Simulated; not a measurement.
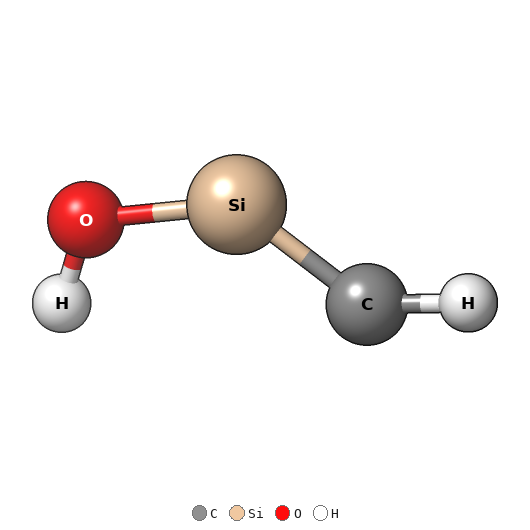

The geometry was computed by an optimisation with PBE0-D4/def2-TZVP. No frequency run is at hand to confirm it as a minimum. Method: RKS PBE0-D4/def2-TZVPP.

> What is the HOMO energy (Kohn–Sham orbital)?

−6.47 eV.

> What is the HOMO–LUMO gap?

3.21 eV.

The PBE0-D4/def2-TZVPP run behind this (5 atoms in its input) took 1.1 s (wall time) on 2 threads of Arm Neoverse V2. The host was shared, so the time is rough. The program was a development build.
